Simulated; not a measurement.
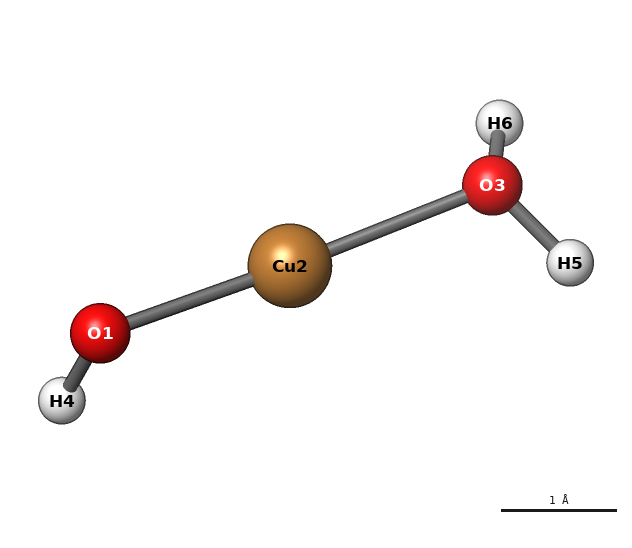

The picture comes from a calculation with the program.

Numbered structure. Charge 0, singlet. Geometry: moved along internal coordinates away from the minimum.

Which atoms are bonded, and how long are the bonds?

| bond | length (Å) |
| --- | --- |
| O1–Cu2 | 1.814 |
| O1–H4 | 0.960 |
| Cu2–O3 | 1.938 |
| O3–H5 | 0.963 |
| O3–H6 | 1.000 |

Run time: the PBE-D4/def2-TZVPP run behind this (6 atoms in its input) took 1.2 s on 4 threads (processor not recorded). The program was a development build.
